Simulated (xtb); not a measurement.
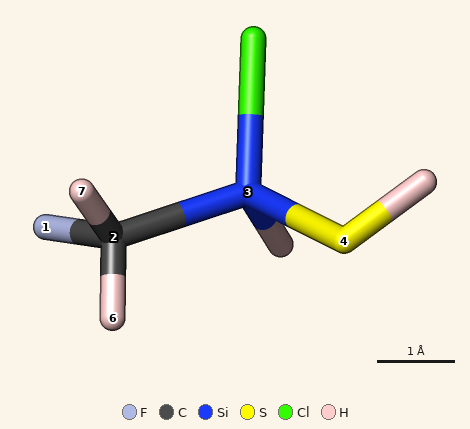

*The structure as given in the input (stick view, seen at a tilt; atoms are numbered from 1 in the order of the input).*

Bond lengths as drawn: Cl–Si 2.01 Å, C–F 1.38 Å, C–H 1.09 Å, C–Si 1.91 Å, H–S 1.32 Å, H–Si 1.45 Å and S–Si 2.15 Å.

## Run report: CH₄ClFSSi, frequency calculation (part 1 of 2)

CH₄ClFSSi, SMILES FC[SiH](S)Cl, computed with GFN2-xTB (xtb 6.7.1).

The geometry was optimised with GFN2-xTB.

The program's output
```
* xtb version 6.7.1
   ID    Z sym.   atoms
    1    9 F      1
    2    6 C      2
    3   14 Si     3
    4   16 S      4
    5   17 Cl     5
    6    1 H      6-9

           -------------------------------------------------
          |                Calculation Setup                |
           -------------------------------------------------

          program call               : xtb mol.xyz --input xtb.inp --hess
          coordinate file            : mol.xyz
          omp threads                :                     1

           -------------------------------------------------
          |                 G F N 2 - x T B                 |
           -------------------------------------------------

      * Hamiltonian:
        H0-scaling (s, p, d)           1.850000    2.230000    2.230000
        zeta-weighting                 0.500000
      * Dispersion:
        s8                             2.700000
        a1                             0.520000
        a2                             5.000000
        s9                             5.000000
      * Repulsion:
        kExp                           1.500000    1.000000
        rExp                           1.000000
      * Coulomb:
        alpha                          2.000000
        third order                    shell-resolved
        anisotropic                    true
        a3                             3.000000
        a5                             4.000000
        cn-shift                       1.200000
        cn-exp                         4.000000
        max-rad                        5.000000

          ...................................................
          :                      SETUP                      :
          :.................................................:
          :  # basis functions                  42          :
          :  # atomic orbitals                  39          :
          :  # shells                           17          :
          :  # electrons                        32          :
          :  max. iterations                   250          :
          :  Hamiltonian                  GFN2-xTB          :
          :  restarted?                      false          :
          :  GBSA solvation                  false          :
          :  PC potential                    false          :
          :  electronic temp.          300.0000000     K    :
          :  accuracy                    1.0000000          :
          :  -> integral cutoff          0.2500000E+02      :
          :  -> integral neglect         0.1000000E-07      :
          :  -> SCF convergence          0.1000000E-05 Eh   :
          :  -> wf. convergence          0.1000000E-03 e    :
          :  Broyden damping             0.4000000          :
          :  net charge                          0          :
          :  unpaired electrons                  0          :
          ...................................................

 iter      E             dE          RMSdq      gap      omega  full diag
   1    -18.4640827 -0.184641E+02  0.722E+00    5.66       0.0  T
   2    -18.5549339 -0.908512E-01  0.357E+00    4.57       1.0  T
   3    -18.5665053 -0.115714E-01  0.288E+00    5.28       1.0  T
   4    -18.5748151 -0.830981E-02  0.115E+00    4.62       1.0  T
   5    -18.5814076 -0.659255E-02  0.624E-01    4.91       1.0  T
   6    -18.5815935 -0.185894E-03  0.223E-01    4.94       1.0  T
   7    -18.5818004 -0.206919E-03  0.983E-02    4.87       1.0  T
   8    -18.5818139 -0.134495E-04  0.460E-02    4.90       1.0  T
   9    -18.5818228 -0.893817E-05  0.210E-02    4.89       1.6  T
  10    -18.5818240 -0.114429E-05  0.122E-02    4.89       2.7  T
  11    -18.5818240 -0.130086E-07  0.100E-02    4.89       3.3  T
  12    -18.5818245 -0.468805E-06  0.295E-03    4.89      11.3  T
  13    -18.5818245 -0.183328E-07  0.108E-03    4.89      30.9  T
  14    -18.5818245 -0.217419E-08  0.819E-04    4.89      40.7  T
  15    -18.5818245 -0.228508E-08  0.206E-04    4.89     162.1  T

   *** convergence criteria satisfied after 15 iterations ***

         #    Occupation            Energy/Eh            Energy/eV
      -------------------------------------------------------------
         1        2.0000           -1.0809972             -29.4154
       ...           ...                  ...                  ...
        10        2.0000           -0.4889179             -13.3041
        11        2.0000           -0.4719867             -12.8434
        12        2.0000           -0.4672778             -12.7153
        13        2.0000           -0.4622637             -12.5788
        14        2.0000           -0.4436514             -12.0724
        15        2.0000           -0.4299785             -11.7003
        16        2.0000           -0.4027943             -10.9606 (HOMO)
        17                         -0.2229637              -6.0672 (LUMO)
        18                         -0.2077807              -5.6540
        19                         -0.1868645              -5.0848
        20                         -0.1753596              -4.7718
        21                         -0.0965765              -2.6280
       ...                                ...                  ...
        39                          0.7661951              20.8492
      -------------------------------------------------------------
                  HL-Gap            0.1798306 Eh            4.8934 eV
             Fermi-level           -0.3128790 Eh           -8.5139 eV

 SCC (total)                   0 d,  0 h,  0 min,  0.021 sec
 SCC setup                      ...        0 min,  0.000 sec (  0.641%)
 Dispersion                     ...        0 min,  0.000 sec (  0.286%)
 classical contributions        ...        0 min,  0.000 sec (  0.103%)
 integral evaluation            ...        0 min,  0.003 sec ( 13.103%)
 iterations                     ...        0 min,  0.012 sec ( 56.234%)
 molecular gradient             ...        0 min,  0.006 sec ( 28.420%)
 printout                       ...        0 min,  0.000 sec (  1.100%)

         :::::::::::::::::::::::::::::::::::::::::::::::::::::
         ::                     SUMMARY                     ::
         :::::::::::::::::::::::::::::::::::::::::::::::::::::
         :: total energy             -18.495525035121 Eh    ::
         :: gradient norm              0.000136788857 Eh/a0 ::
         :: HOMO-LUMO gap              4.893440016536 eV    ::
         ::.................................................::
         :: SCC energy               -18.581816560758 Eh    ::
         :: -> isotropic ES            0.039364629565 Eh    ::
         :: -> anisotropic ES         -0.001158735348 Eh    ::
         :: -> anisotropic XC         -0.003437124896 Eh    ::
         :: -> dispersion             -0.006563075167 Eh    ::
         :: repulsion energy           0.086291525637 Eh    ::
         :: add. restraining           0.000000000000 Eh    ::
         :: total charge              -0.000000000000 e     ::
         :::::::::::::::::::::::::::::::::::::::::::::::::::::

           -------------------------------------------------
          |                Numerical Hessian                |
           -------------------------------------------------
step length          :   0.01000
SCC accuracy         :   0.30000
Hessian scale factor :   1.00000
frozen atoms in %    :   0.00000    0
RMS gradient         :   0.00014
estimated CPU  time      0.01 min

writing file <hessian>.

 projected vibrational frequencies (cm⁻¹)
eigval :       -0.00    -0.00     0.00     0.00     0.00     0.00
eigval :       49.13   108.13   124.25   155.99   187.06   279.76
eigval :      470.52   539.26   616.99   632.95   682.17   736.49
eigval :      765.06  1033.12  1194.41  1276.89  1432.55  2317.60
eigval :     2476.01  2942.49  2962.90
           -------------------------------------------------
          |                Property Printout                |
           -------------------------------------------------

    * Orbital Energies and Occupations

         #    Occupation            Energy/Eh            Energy/eV
      -------------------------------------------------------------
         1        2.0000           -1.0809972             -29.4154
       ...           ...                  ...                  ...
         4        2.0000           -0.6984973             -19.0071
         5        2.0000           -0.6073970             -16.5281
         6        2.0000           -0.5471705             -14.8893
         7        2.0000           -0.5461140             -14.8605
         8        2.0000           -0.5182348             -14.1019
         9        2.0000           -0.5084859             -13.8366
        10        2.0000           -0.4889186             -13.3042
        11        2.0000           -0.4719870             -12.8434
        12        2.0000           -0.4672780             -12.7153
        13        2.0000           -0.4622640             -12.5788
        14        2.0000           -0.4436517             -12.0724
        15        2.0000           -0.4299790             -11.7003
        16        2.0000           -0.4027944             -10.9606 (HOMO)
        17                         -0.2229650              -6.0672 (LUMO)
        18                         -0.2077824              -5.6540
        19                         -0.1868658              -5.0849
        20                         -0.1753600              -4.7718
        21                         -0.0965766              -2.6280
        22                         -0.0777762              -2.1164
        23                         -0.0688483              -1.8735
        24                         -0.0245237              -0.6673
        25                         -0.0148272              -0.4035
        26                         -0.0053233              -0.1449
        27                         -0.0048243              -0.1313
       ...                                ...                  ...
        39                          0.7661939              20.8492
      -------------------------------------------------------------
                  HL-Gap            0.1798294 Eh            4.8934 eV
             Fermi-level           -0.3128797 Eh           -8.5139 eV

     #   Z          covCN         q      C6AA      α(0)
     1   9 F        0.791    -0.268    11.958     4.085
     2   6 C        3.503     0.011    21.956     6.945
     3  14 Si       3.480     0.524   100.802    19.476
     4  16 S        1.799    -0.352   156.460    21.054
     5  17 Cl       0.806    -0.179   104.656    15.650
     6   1 H        0.924     0.051     2.306     2.375
     7   1 H        0.924     0.057     2.230     2.335
     8   1 H        0.921    -0.017     3.376     2.873
     9   1 H        0.923     0.172     1.250     1.748

 Mol. C6AA /au·bohr⁶  :       2163.028970
 Mol. C8AA /au·bohr⁸  :      87911.456130
 Mol. α(0) /au        :         76.540783

Wiberg/Mayer (AO) data.
largest (>0.10) Wiberg bond orders for each atom

 ---------------------------------------------------------------------------
     #   Z sym  total        # sym  WBO       # sym  WBO       # sym  WBO
```

Cost: the xtb run behind this (9 atoms in its input) took 0.98 s of wall time on one thread of Intel Xeon at 2.5 GHz (Skylake/Cascade Lake). The command was `xtb mol.xyz --input xtb.inp --hess | tee run.log`. The host was shared with other jobs.
